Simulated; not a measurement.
# Ring statistics of amorphous silicon

Amorphous silicon at 2.29 g/cm³. 81 atoms were melted at 2500 K with the modified Tersoff potential of Kumagai and co-workers (2007) and cooled to 700 K at 5 K/ps, then annealed at 800 K for 50 ps. After that the atoms were relaxed with PBE in the fixed cell. The density is an input, not a result.

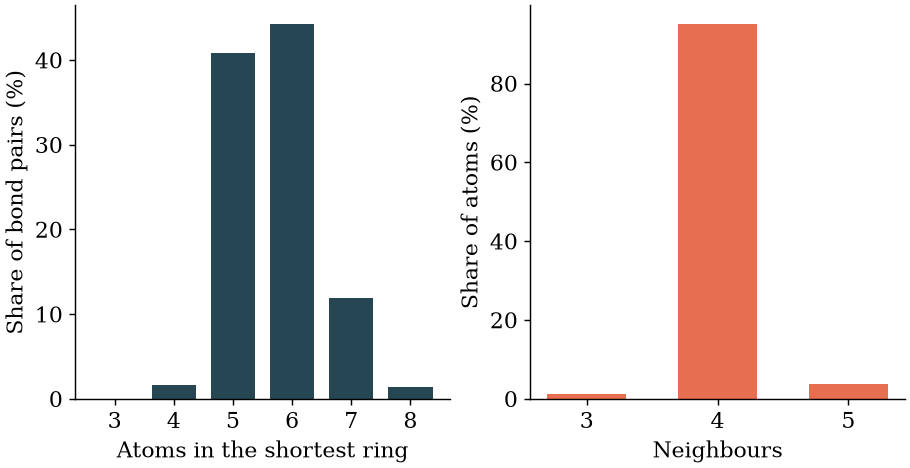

For every two bonds that meet at an atom, the left panel takes the smallest closed loop of bonds that runs through both. In crystalline silicon, germanium and diamond this is always a ring of six. Here 44 % of the pairs close in six atoms, 41 % in five and 12 % in seven. 95 % of the atoms have four neighbours, 4 % five and 1 % three. Odd rings can't occur in a diamond lattice, so they measure how far the network is from a crystal.

Unless a measurement is named, the values are calculated.

Measured cost: 4.1 min on 4 threads of AMD EPYC 7571, shared host (relaxation of atoms, PBE, Si, 81 atoms, k-mesh 1×1×1, cutoff 420 eV).
